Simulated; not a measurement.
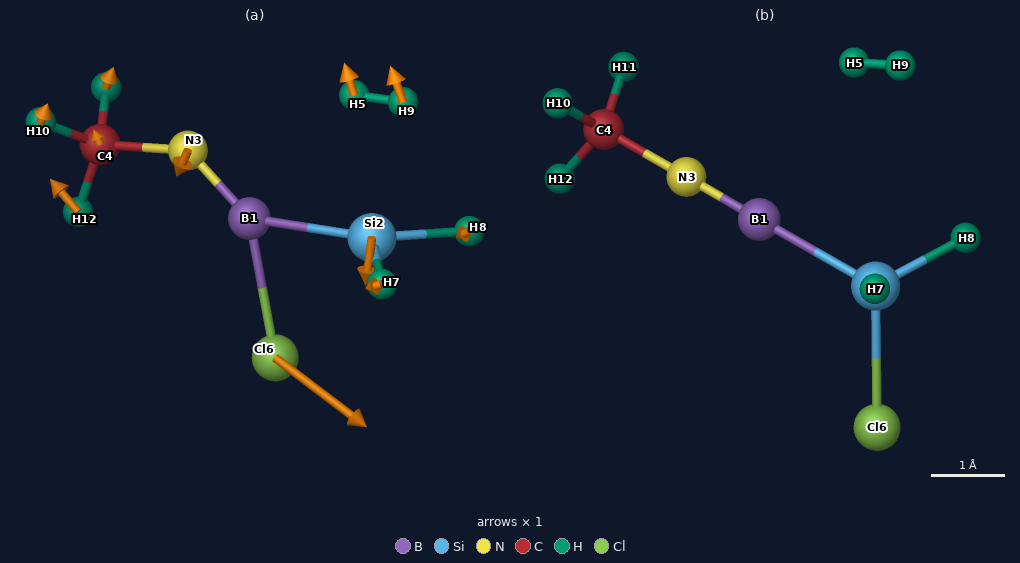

The structure of CH7BClNSi (started from a transition state, displaced along its imaginary mode) before (left) and after (right) a relaxation, at one scale. The orange arrows give the displacements, at their true length.

Style: ball-and-stick. Shown at a tilt.

Computed with an electronic-structure code, RKS PBE0-D4/def2-TZVP.

The input:
```yaml
crystal:
  periodic: [false, false, false]
  atoms:
    - {symbol: B, position_ang: [-0.216429, 0.296964, 0.283367]}
    - {symbol: Si, position_ang: [1.424403, 0.177506, 1.347376]}
    - {symbol: N, position_ang: [-0.686876, -0.179536, -0.805241]}
    - {symbol: C, position_ang: [-1.929478, -0.031839, -1.487174]}
    - {symbol: H, position_ang: [2.066870, -1.071524, -0.147851]}
    - {symbol: Cl, position_ang: [-0.705236, 1.508140, 1.798359]}
    - {symbol: H, position_ang: [2.520338, 1.172420, 1.349689]}
    - {symbol: H, position_ang: [1.604661, -0.718459, 2.505329]}
    - {symbol: H, position_ang: [2.734765, -1.121435, 0.266083]}
    - {symbol: H, position_ang: [-1.748468, 0.336844, -2.497603]}
    - {symbol: H, position_ang: [-2.410404, -1.009836, -1.607443]}
    - {symbol: H, position_ang: [-2.654247, 0.640654, -1.004790]}
basis:
  gaussian: {orbitals: def2-TZVP}
hamiltonian: {xc: pbe0, dispersion: d4}
relax: {f_tol: 0.005, max_steps: 200}
```

Run as
```bash
dft run in.yaml --threads 8 --pin off --events-out ev --progress --plain --max-ram 19148MiB
```

Q: What changed between the two?

A: The energy falls by 2.191 eV in 24 accepted moves (26 points after the start). The largest force component goes from 1.4 to 0.0021 eV/Å. The line search rejected the trial steps at points 11, 18 of the run, counted from 0. The largest move after the best rigid fit is that of Cl6, 1.64 Å. Largest moves by element: Cl 1.64 Å, Si 0.73 Å, H 0.61 Å, N 0.46 Å, C 0.22 Å, B 0.02 Å. Near-neighbour distances that change, for instance: B1–Cl6 2.000 → 3.286 Å, Si2–H9 2.139 → 3.319 Å, Si2–H5 2.051 → 3.220 Å, Si2–Cl6 2.551 → 2.060 Å. New bonds form, among them: Si2–Cl6 (2.55 → 2.06 Å). Bonds break, among them: B1–Cl6 (2.00 → 3.29 Å). Among the angles between lasting bonds that change: B1–N3–C4 133.6° → 179.5°, Si2–B1–N3 138.4° → 179.4°, B1–Si2–H7 125.4° → 111.0°.

The PBE0-D4/def2-TZVP run behind this (12 atoms in its input) took 59 s of wall time on 8 threads of Arm Neoverse V1. The host was shared, and the program was a development build.
